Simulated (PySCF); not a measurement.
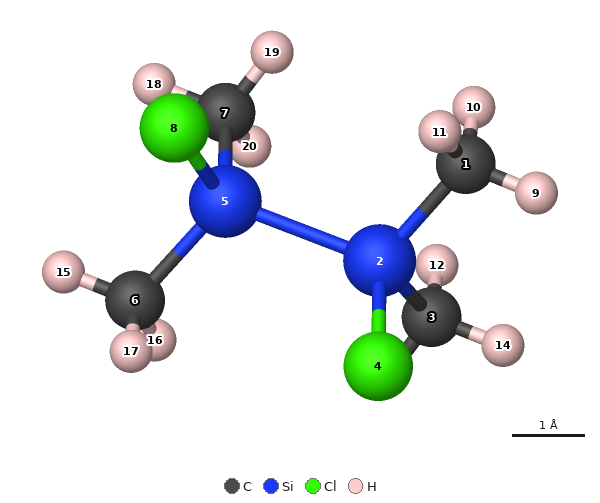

Fig. 1: The structure as given in the input (ball-and-stick view, seen at a tilt; atoms are numbered from 1 in the order of the input).

**C₄H₁₂Cl₂Si₂: NMR shielding calculation**

- system: C₄H₁₂Cl₂Si₂, SMILES C[Si](C)(Cl)[Si](C)(C)Cl
- method: GIAO PBE0/pcSseg-1 NMR shielding, non-relativistic, IEF-PCM chloroform (PySCF 2.14.0)

The geometry comes from this level: GFN2-xTB. Figures and captions count atoms from 1; the log counts them from 0 in places.

## The input
```
{"job": {"xc": "PBE0", "basis": "pcSseg-1", "solvent": "chloroform", "kind": "nmr", "pop": false}, "charge": 0, "multiplicity": 1}
C      1.936487     1.771978     0.485663
Si     1.134993     0.042018     0.585351
C      1.875654    -1.055350    -0.790974
Cl     1.728574    -0.786342     2.361640
Si    -1.199839     0.121233     0.422832
C     -2.017272    -1.569061     0.769316
C     -1.741760     0.719101    -1.308047
Cl    -1.993600     1.450395     1.763146
H      3.017470     1.720493     0.588798
H      1.718392     2.252546    -0.463321
H      1.563822     2.420505     1.273633
H      1.633289    -0.673480    -1.777571
H      1.500211    -2.072685    -0.730298
H      2.958336    -1.105403    -0.715123
H     -3.101463    -1.509704     0.715785
H     -1.692490    -2.317260     0.052503
H     -1.758652    -1.931636     1.760321
H     -2.824260     0.768076    -1.387106
H     -1.357087     1.712046    -1.521864
H     -1.385953     0.053210    -2.087721
```

The first line tells a small driver script what to run in PySCF; the rest is the geometry in Å.

Hardware: 1 CPU thread, shared host.

Command:
```bash
OMP_NUM_THREADS=1 python <driver script> task.json out
```

## What the program printed
```
coarse grid: 18280 points
cycle   1  E = -1658.2326602080  dE =  4.046e-01  |g| = 6.275e-01  |ddm| = 3.926e+00
cycle   2  E = -1658.2092057220  dE =  2.345e-02  |g| = 6.960e-01  |ddm| = 1.125e+00
cycle   3  E = -1658.3334159809  dE = -1.242e-01  |g| = 3.510e-02  |ddm| = 6.256e-01
cycle   4  E = -1658.3337345063  dE = -3.185e-04  |g| = 1.686e-02  |ddm| = 6.769e-02
cycle   5  E = -1658.3337987510  dE = -6.424e-05  |g| = 1.983e-03  |ddm| = 2.071e-02
cycle   6  E = -1658.3337993042  dE = -5.532e-07  |g| = 1.162e-03  |ddm| = 3.327e-03
final grid: 156640 points
cycle   7  E = -1658.3770358904  dE = -4.449e-05  |g| = 9.064e-03  |ddm| = 2.412e-02
cycle   8  E = -1658.3770311426  dE =  4.748e-06  |g| = 9.697e-03  |ddm| = 1.425e-02
cycle   9  E = -1658.3770544643  dE = -2.332e-05  |g| = 7.667e-04  |ddm| = 7.568e-03
cycle  10  E = -1658.3770545658  dE = -1.015e-07  |g| = 1.273e-04  |ddm| = 9.106e-04
cycle  11  E = -1658.3770545696  dE = -3.775e-09  |g| = 3.182e-05  |ddm| = 1.829e-04
cycle  12  E = -1658.3770545698  dE = -2.028e-10  |g| = 1.034e-05  |ddm| = 4.501e-05
```

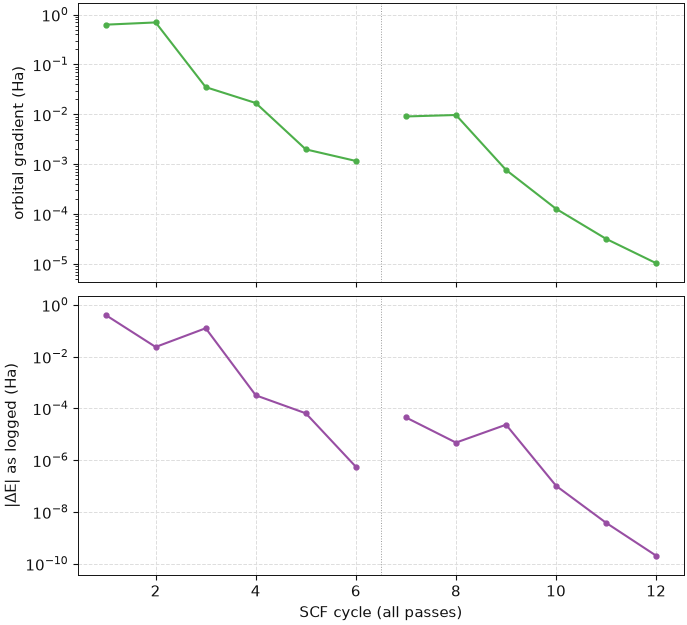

Fig. 2: Convergence of the self-consistent field: orbital gradient and size of the energy change against the SCF cycle. The dotted line marks the change from a coarse to the final integration grid. The first 6 cycles use a coarse grid, the final grid takes over at cycle 7, and the field converges after 12 cycles in all.

```
converged SCF energy = -1658.3770545698

GIAO shielding tensors (ppm)
atom      isotropic    diamagn.    paramagn.     s11        s22        s33       span
  0 C      183.500     254.676     -71.176    171.230    184.745    194.524     23.294
  1 Si     328.318     879.446    -551.128    299.520    323.398    362.035     62.515
  2 C      182.558     255.987     -73.429    170.216    183.629    193.830     23.613
  3 Cl     978.708    1149.791    -171.082    948.828    984.571   1002.725     53.897
  4 Si     328.337     879.441    -551.105    299.604    323.407    361.999     62.394
  5 C      183.498     254.681     -71.183    171.245    184.725    194.525     23.280
  6 C      182.557     255.989     -73.432    170.227    183.606    193.839     23.612
  7 Cl     978.720    1149.789    -171.070    948.898    984.590   1002.671     53.774
  8 H       31.039      29.222       1.817     26.617     28.462     38.038     11.420
  9 H       31.476      32.253      -0.777     26.917     29.004     38.507     11.590
 10 H       30.952      30.868       0.084     26.460     29.425     36.970     10.510
 11 H       31.564      33.072      -1.507     26.906     29.299     38.488     11.583
 12 H       31.225      32.318      -1.093     26.995     29.321     37.359     10.364
 13 H       31.019      29.825       1.194     26.633     28.460     37.963     11.330
 14 H       31.039      29.224       1.814     26.617     28.461     38.037     11.420
 15 H       31.474      32.254      -0.780     26.915     29.003     38.505     11.591
 16 H       30.950      30.870       0.081     26.457     29.424     36.969     10.512
 17 H       31.018      29.826       1.192     26.633     28.459     37.962     11.328
 18 H       31.227      32.317      -1.090     26.998     29.322     37.361     10.363
 19 H       31.565      33.074      -1.509     26.905     29.301     38.489     11.583
```

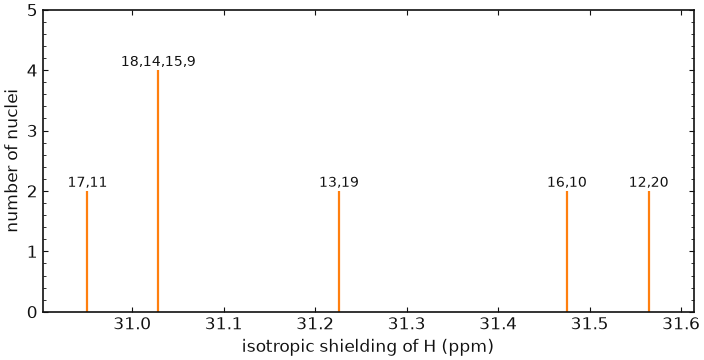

Fig. 3: Isotropic shieldings of the hydrogen nuclei in this fixed geometry, labelled by atom number; shielding grows to the right, so chemical shift grows to the left. The least shielded is H17 (31.0 ppm), the most shielded H20 (31.6 ppm).

## Results in brief

| quantity | value |
| --- | --- |
| outcome | converged |
| total energy | −1658.377055 hartree |
| HOMO | −7.57 eV |
| LUMO | 0.05 eV |
| dipole moment | 3.89 D |
| isotropic shielding, C | 182.6 to 183.5 ppm |
| isotropic shielding, Si | 328.3 ppm |
| isotropic shielding, Cl | 978.7 ppm |
| isotropic shielding, H | 31.0 to 31.6 ppm |
| wall time | 69 s |
| peak memory | 1.2 GiB |

Hardware used: one thread of Arm Neoverse N1. The machine was shared with other jobs.
